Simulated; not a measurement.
**C₆: density, localisation and related maps**

```xyz
6

C    -0.5613    1.3643   -0.0093
C    -1.0826    0.1456    0.0312
C     0.4158   -1.0106    0.0069
C     1.4615   -0.1966   -0.0421
C    -0.9002   -1.1677    0.0514
C     0.6668    0.8649   -0.0381
```

Geometry: PBE0-D4/def2-SVP.

Theory: RKS PBE0-D4/def2-TZVP.

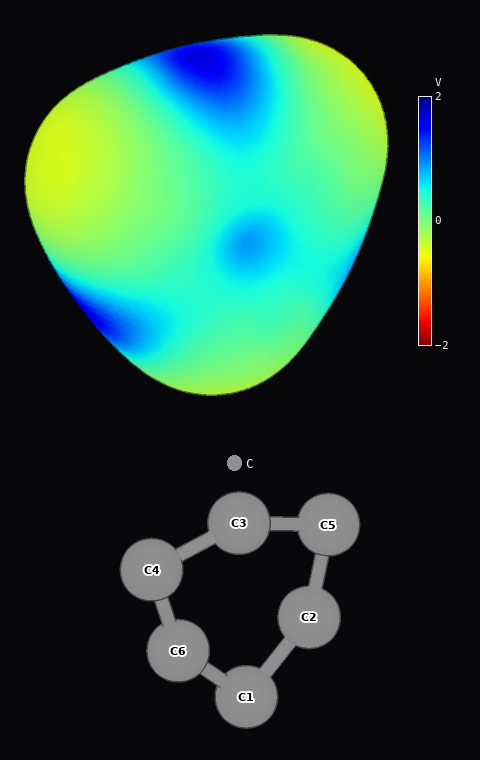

Figure 1. The molecular electrostatic potential painted on the density surface at 0.002 e/bohr³, seen at a tilt; red is negative and blue positive. The bare structure is drawn below in the same view.

Q: Where is the surface potential most negative and most positive?

A: The most negative region (about −0.5 V) lies over C1, C4 and C5, the most positive (about +1.7 V) over C2, C3 and C6.

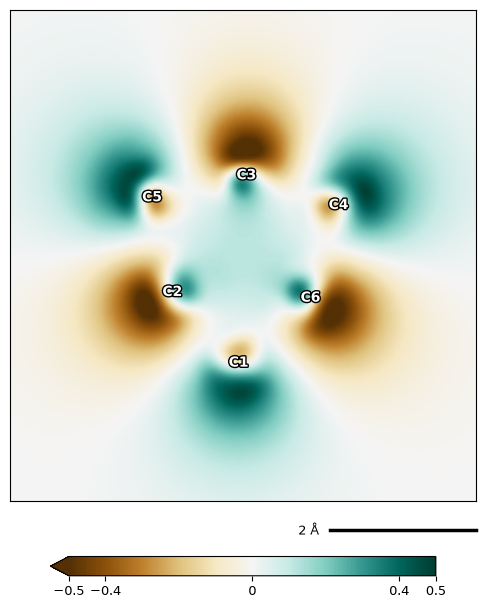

Figure 2. One frontier orbital on the molecular plane (values in Å⁻³ᐟ²; the overall sign is arbitrary).

Q: Which orbital is it: HOMO or LUMO?

A: The LUMO, at −4.46 eV. By Hirshfeld shares it lies mainly on C1 (about 20 %), C4 (about 20 %), C5 (about 20 %), C2 (about 15 %), C3 (about 15 %) and C6 (about 15 %); it is symmetric in the molecular plane (an in-plane orbital: σ, lone-pair or in-plane π type).

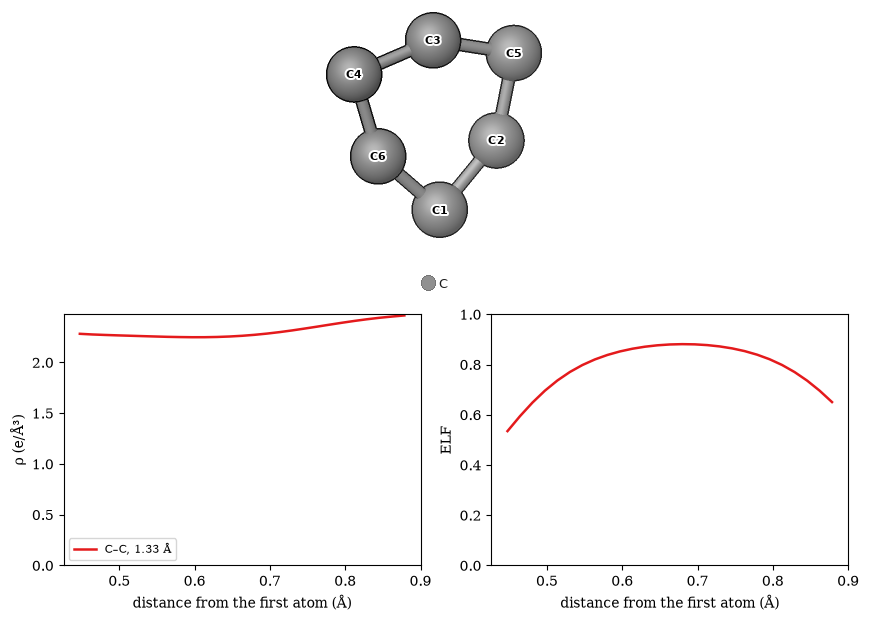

Figure 3. Electron density and ELF along straight lines between neighbouring atoms. The curves leave out the atomic cores. The structure is drawn too.

Q: What can be read from the curves?

A: C–C (1.33 Å): the density is about 2.3 e/Å³ at the midpoint; the ELF peaks at about 0.90 between the atoms: a multiple bond.

A run of the PBE0-D4/def2-TZVP single point behind this (6 atoms in its input) needed 2.9 s (wall time) on 2 threads of Arm Neoverse V1. Command: `dft run in.yaml --threads 2 --pin off --events-out ev --progress --plain --max-ram 4352MiB`. The host was shared with other jobs. The program was a development build.
